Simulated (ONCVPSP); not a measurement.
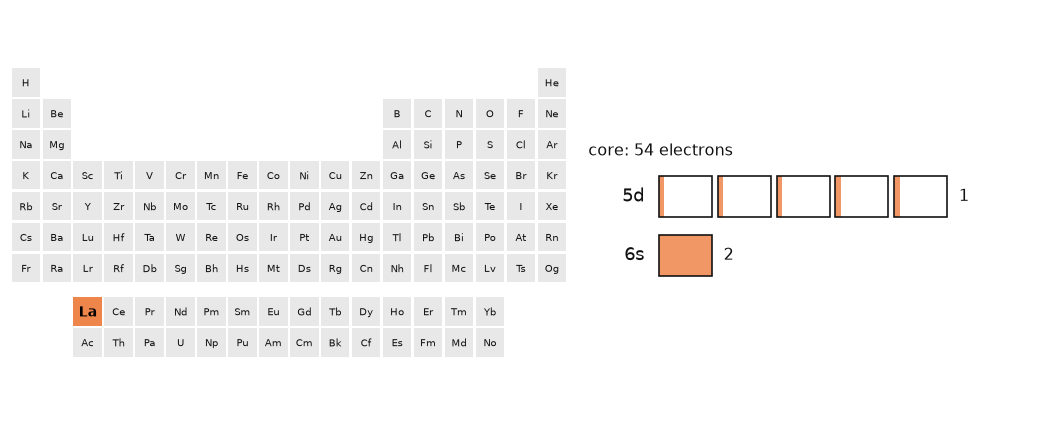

Fig. 1: Left, the place of lanthanum in the periodic table; right, the valence shells of the reference configuration: a box for each of the 2l + 1 orbitals, shaded by the share of the shell that is filled, with the electron count at the right.

Run report: La, pseudopotential generation

Lanthanum (La, Z = 57), core [Xe], reference valence 5d1 6s2, valence charge 3. Level asked for: ONCV potential, PBE, fully relativistic, made with ONCVPSP 4.0.1.

**Input file**
```
# ATOM AND REFERENCE CONFIGURATION
# atsym  z   nc   nv     iexc    psfile
  La 57.00   11    2        4      upf
#
#   n    l    f
    1    0    2.00
    2    0    2.00
    2    1    6.00
    3    0    2.00
    3    1    6.00
    3    2   10.00
    4    0    2.00
    4    1    6.00
    4    2   10.00
    5    0    2.00
    5    1    6.00
    5    2    1.00
    6    0    2.00
#
# PSEUDOPOTENTIAL AND OPTIMIZATION
# lmax
    3
#
#   l,   rc,      ep,       ncon, nbas, qcut
    0    3.95    0.00    4    9    2.00
    1    3.65    0.30    4    7    2.50
    2    2.70    0.00    5    9    3.10
    3    3.20    0.10    4    9    3.20
#
# LOCAL POTENTIAL
# lloc, lpopt,  rc(5),   dvloc0
    4    5    1.95    3.00
#
# VANDERBILT-KLEINMAN-BYLANDER PROJECTORs
# l, nproj, debl
    0    2    0.90
    1    2    2.90
    2    2    1.00
    3    1    2.40
#
# MODEL CORE CHARGE
# icmod, fcfact, rcfact
    1    0.70    0.00
#
# LOG DERIVATIVE ANALYSIS
# epsh1, epsh2, depsh
   -2.00    5.00    0.02
#
# OUTPUT GRID
# rlmax, drl
    6.00    0.01
#
# TEST CONFIGURATIONS
# ncnf
    4
# nvcnf
#   n    l    f
    2
    5    2    1.00
    6    0    1.00
#
    2
    5    2    1.00
    6    0    0.00
#
    2
    5    2    1.00
    6    0    1.50
#
    2
    5    2    1.50
    6    0    1.50
#
```

Hardware: 1 CPU thread, shared host.

Launched with:
```bash
oncvpspr.x < La.dat > La.out
```

**Output (extracts)**
```
ONCVPSP  (Optimized Norm-Conservinng Vanderbilt PSeudopotential)
relativistic version 4.0.1

#   n    l    f        energy (Ha)
    1    0    2.00    -1.4229250D+03
    2    0    2.00    -2.2642219D+02
    2    1    6.00    -1.9834626D+02    -2.1352863D+02
    3    0    2.00    -4.8429702D+01
    3    1    6.00    -4.0037435D+01    -4.2996511D+01
    3    2   10.00    -2.9893017D+01    -3.0526026D+01
    4    0    2.00    -9.7804238D+00
    4    1    6.00    -7.1521559D+00    -7.7815577D+00
    4    2   10.00    -3.7673129D+00    -3.8765740D+00
    5    0    2.00    -1.4287179D+00
    5    1    6.00    -7.9478463D-01    -8.8693013D-01
    5    2    1.00    -1.1076073D-01    -1.1766174D-01
    6    0    2.00    -1.3521441D-01

Reference configufation results
  iterations    25
  all-electron total energy (Ha)   -8.49750716D+03

Begin loop to  construct optimized pseudo wave functions
and semi-local pseudopoentials for all angular momenta

   Wellstate for l =  0  n =  8 kap= -1
     eigenvalue =   0.7648
     asymptotic potential =   1.2648
     half-point radius =  7.6733

Calculating optimized projector #   1

 for l=   0

    Fraction of norm inside rc  0.420678
    Optimizing pswf for qcut=   2.00 a_B^-1,  ecut=   2.01 Ha
    Residual kinetic energy error=  5.00D-05 Ha
 ERROR pspot:  first pseudo wave function has node,          program will stop
 ERROR pspot: try changing psp parameters for this l
```

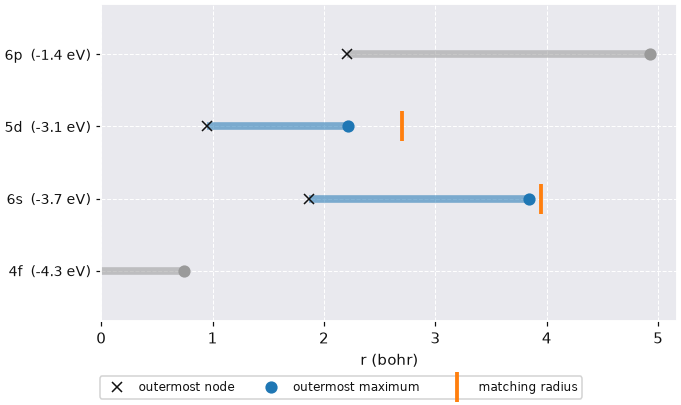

Fig. 2: Outer shells of the all-electron reference atom: each bar runs from the outermost node (or the nucleus) to the outermost maximum of u(r); the tick is the radius chosen for the pseudo-wave. Shells without a tick have no pseudo-wave of their own. Levels, nodes and maxima are from ld1.x, scalar-relativistic.

- Radii against the shells: 6s: 3.95 bohr, outside the maximum; 5d: 2.70 bohr, outside the maximum.

**Outcome**

- outcome: ended with an error
- wall time: 0.8 s

**Diagnosis**

The generator stopped with the message “ERROR pspot: first pseudo wave function has node, program will stop”. In words: the optimised pseudo-wave of the first projector has a node, so the radial equation cannot be inverted for a potential. It was at work on the s channel when it stopped.
